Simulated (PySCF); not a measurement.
# Run report: C₃H₇FSSi, geometry relaxation

- system: C₃H₇FSSi
- method: PBE0-D3(BJ)/def2-SVP geometry optimisation, gas phase (PySCF 2.14.0)

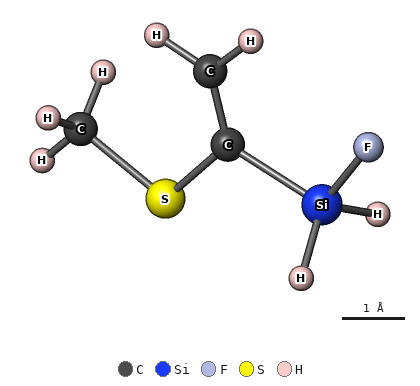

Fig. 1: The starting structure (ball-and-stick view, seen at a tilt). Bond lengths as drawn: C–C 1.31 Å, C–H 1.07 to 1.09 Å, C–S 1.77 to 1.82 Å, C–Si 1.90 Å, F–Si 1.58 Å and H–Si 1.43 to 1.47 Å.

Input:
```
{"job": {"xc": "PBE0", "basis": "def2-SVP", "d3": "d3bj", "grid": 1, "shake": 0.01, "kind": "geom"}, "charge": 0, "multiplicity": 1}
C     -0.335500     1.240560     0.201360
C     -0.433390    -0.062500     0.104820
Si    -2.021850    -1.044070     0.438810
F     -3.097000     0.050190     0.816450
S      0.923530    -1.107850    -0.351620
C      2.300310     0.057270    -0.613650
H      0.543820     1.839390     0.004470
H     -1.213710     1.834620     0.474720
H     -1.869600    -1.878570     1.644890
H     -2.491450    -1.718290    -0.735210
H      2.051890     0.728760    -1.414350
H      2.520830     0.595480     0.312710
H      3.127940    -0.551880    -0.893710
```

The first line tells a small driver script what to run in PySCF; the rest is the geometry in Å.

Run on 1 CPU thread, shared host.

Command:
```bash
OMP_NUM_THREADS=1 python <driver script> task.json out
```

Log:
```
step   0  E = -905.20952853  max force = 0.046543
step   1  E = -905.21695886  max force = 0.008458
step   2  E = -905.21765855  max force = 0.002650
step   3  E = -905.21769759  max force = 0.001253
step   4  E = -905.21771959  max force = 0.000527
step   5  E = -905.21772392  max force = 0.000145
optimisation converged
```

Trajectory as extended XYZ (Å, eV, eV/Å), 6 frames, from step=0 to step=5:
```
13
Properties=species:S:1:pos:R:3:forces:R:3 step=0 energy=-24632.00591
C    -0.3355    1.2406    0.2014   -0.8994   2.0766   0.3256
C    -0.4334   -0.0625    0.1048    0.5472  -2.3933  -0.3862
Si   -2.0219   -1.0441    0.4388    1.6746   0.2904   0.4888
F    -3.0970    0.0502    0.8165   -1.4211   1.3344   0.3799
S     0.9235   -1.1079   -0.3516    0.0996   0.0869   0.0087
C     2.3003    0.0573   -0.6137   -1.2672  -0.3554   0.8651
H     0.5438    1.8394    0.0045    0.4946   0.0023  -0.0865
H    -1.2137    1.8346    0.4747   -0.0787  -0.0720   0.0552
H    -1.8696   -1.8786    1.6449    0.1196  -0.3967   0.0295
H    -2.4914   -1.7183   -0.7352   -0.2268  -0.7209  -0.8603
H     2.0519    0.7288   -1.4143   -0.1247   0.6600  -0.6256
H     2.5208    0.5955    0.3127    0.0820   0.1455   0.1050
H     3.1279   -0.5519   -0.8937    1.0006  -0.6579  -0.2993
13
Properties=species:S:1:pos:R:3:forces:R:3 step=1 energy=-24632.20810
C    -0.3294    1.1620    0.0670    0.1470  -0.3298  -0.0489
C    -0.4371   -0.1785   -0.0436   -0.3103   0.3506   0.1385
Si   -2.1075   -0.9732    0.2858   -0.1345  -0.0010  -0.1499
F    -3.1988    0.1984    0.6503    0.4349  -0.3351  -0.0975
S     0.8129   -1.3181   -0.4793   -0.0145  -0.0148  -0.0101
C     2.2152   -0.2476   -0.8015    0.2438   0.0307  -0.1578
H     0.6023    1.7052   -0.1118    0.0126   0.0172  -0.0056
H    -1.1975    1.7540    0.3569   -0.1034   0.0557   0.0095
H    -2.0072   -1.9456    1.4050   -0.0751   0.0822   0.1470
H    -2.5754   -1.7107   -0.9251   -0.0526   0.1329   0.0323
H     1.9889    0.4590   -1.6187    0.0327  -0.0670   0.0854
H     2.5106    0.3089    0.1012   -0.0072  -0.0157  -0.0097
H     3.0525   -0.8975   -1.1118   -0.1734   0.0941   0.0667
13
Properties=species:S:1:pos:R:3:forces:R:3 step=2 energy=-24632.22714
C    -0.3334    1.1572    0.0639   -0.0656  -0.0272   0.0125
C    -0.4474   -0.1789   -0.0454    0.0051   0.0799   0.0059
Si   -2.1031   -0.9926    0.2772   -0.1363   0.0203   0.0086
F    -3.1622    0.1934    0.6444    0.1052  -0.0734  -0.0243
S     0.8114   -1.3084   -0.4889    0.0653  -0.0371  -0.0236
C     2.2253   -0.2419   -0.7973    0.0384   0.0184  -0.0174
H     0.5976    1.7025   -0.1156    0.0036  -0.0243  -0.0034
H    -1.2065    1.7522    0.3455    0.0039  -0.0017   0.0022
H    -2.0333   -1.9395    1.4243    0.0038   0.0365   0.0146
H    -2.6034   -1.7042   -0.9313    0.0122   0.0276  -0.0022
H     2.0114    0.4726   -1.6066   -0.0019  -0.0077   0.0099
H     2.5227    0.3015    0.1120   -0.0081  -0.0039   0.0056
H     3.0507   -0.8975   -1.1078   -0.0255  -0.0074   0.0116
13
Properties=species:S:1:pos:R:3:forces:R:3 step=3 energy=-24632.22820
C    -0.3482    1.1484    0.0629    0.0644   0.0164  -0.0128
C    -0.4457   -0.1870   -0.0528   -0.0245  -0.0549  -0.0065
Si   -2.1055   -0.9909    0.2727   -0.0182  -0.0309   0.0147
F    -3.1417    0.2106    0.6383   -0.0179   0.0140   0.0033
S     0.8214   -1.3108   -0.5000   -0.0236   0.0309   0.0034
C     2.2368   -0.2412   -0.7937   -0.0156   0.0200   0.0174
H     0.5822    1.6941   -0.1171   -0.0002   0.0313   0.0064
H    -1.2248    1.7369    0.3481    0.0203  -0.0141  -0.0079
H    -2.0446   -1.9243    1.4309   -0.0007   0.0027  -0.0050
H    -2.6166   -1.6946   -0.9343    0.0015  -0.0056  -0.0063
H     2.0278    0.4781   -1.5993    0.0013   0.0037  -0.0058
H     2.5286    0.2949    0.1215   -0.0011   0.0006   0.0020
H     3.0602   -0.8981   -1.1028    0.0142  -0.0141  -0.0030
13
Properties=species:S:1:pos:R:3:forces:R:3 step=4 energy=-24632.22880
C    -0.3398    1.1478    0.0589    0.0023   0.0145   0.0057
C    -0.4476   -0.1872   -0.0561   -0.0001  -0.0271  -0.0072
Si   -2.1089   -0.9912    0.2714    0.0063   0.0060   0.0055
F    -3.1450    0.2104    0.6370   -0.0134   0.0099   0.0003
S     0.8176   -1.3117   -0.5037   -0.0003   0.0077  -0.0060
C     2.2337   -0.2409   -0.7896   -0.0026  -0.0024   0.0071
H     0.5907    1.6942   -0.1199    0.0003  -0.0057   0.0013
H    -1.2136    1.7389    0.3451   -0.0021   0.0049  -0.0014
H    -2.0461   -1.9234    1.4299    0.0002  -0.0004  -0.0020
H    -2.6193   -1.6961   -0.9355    0.0022  -0.0033  -0.0027
H     2.0277    0.4803   -1.5943    0.0021  -0.0009  -0.0016
H     2.5219    0.2929    0.1282   -0.0017  -0.0003   0.0011
H     3.0583   -0.8976   -1.0971    0.0069  -0.0029   0.0001
13
Properties=species:S:1:pos:R:3:forces:R:3 step=5 energy=-24632.22892
C    -0.3379    1.1479    0.0572   -0.0019  -0.0003   0.0046
C    -0.4491   -0.1869   -0.0594   -0.0016  -0.0036  -0.0024
Si   -2.1114   -0.9888    0.2694    0.0068   0.0074  -0.0006
F    -3.1477    0.2133    0.6343   -0.0029   0.0028  -0.0026
S     0.8149   -1.3120   -0.5081    0.0026  -0.0019  -0.0063
C     2.2342   -0.2430   -0.7860   -0.0006  -0.0047   0.0029
H     0.5950    1.6906   -0.1206   -0.0017   0.0004   0.0009
H    -1.2097    1.7421    0.3433   -0.0010   0.0015   0.0000
H    -2.0481   -1.9204    1.4284   -0.0014   0.0015  -0.0002
H    -2.6216   -1.6950   -0.9369    0.0003  -0.0010  -0.0005
H     2.0329    0.4801   -1.5903    0.0026  -0.0016   0.0000
H     2.5188    0.2887    0.1341   -0.0007  -0.0001   0.0014
H     3.0595   -0.9003   -1.0911   -0.0006  -0.0005   0.0028
```

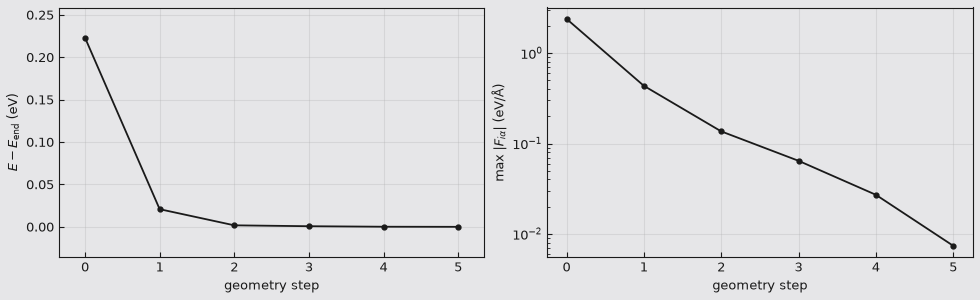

Fig. 2: Progress of the relaxation, step by step (steps are counted from 0).

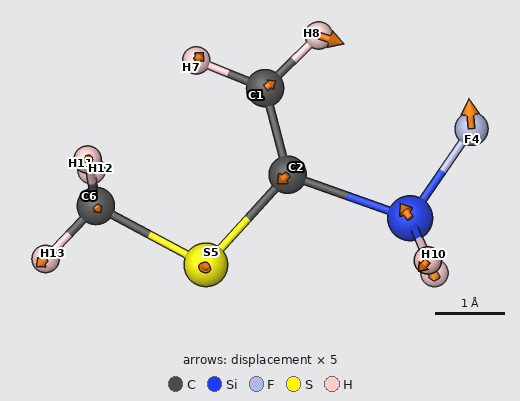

Fig. 3: The starting structure with the displacements as orange arrows, magnified 5 times (ball-and-stick view, seen at a tilt). The two geometries are laid on each other by the best rigid fit. The energy falls by 0.223 eV in 5 geometry steps. The largest force component goes from 2.4 to 0.0074 eV/Å. The atom that moves furthest after the best rigid fit is F4 (0.093 Å). By element the largest moves are F 0.093 Å, H 0.081 Å, Si 0.059 Å, C 0.047 Å, S 0.039 Å. Among the contacts that change: Si3–H10 1.433 → 1.488 Å, Si3–F4 1.580 → 1.628 Å, C1–C2 1.310 → 1.344 Å, C6–H11 1.074 → 1.100 Å. Among the angles that change: H9–Si3–H10 116.0° → 110.4°, C1–C2–Si3 124.3° → 118.9°, C1–C2–S5 123.2° → 126.9°. (Atoms are counted from 1 in the order of the input.)

Summary:

- outcome: converged
- total energy: −905.217724 hartree
- dipole moment: 2.20 D
- point group: C1
- wall time: 41 s
- peak memory: 0.52 GiB

Hardware: one thread of Arm Neoverse V1. The machine was shared with other jobs.
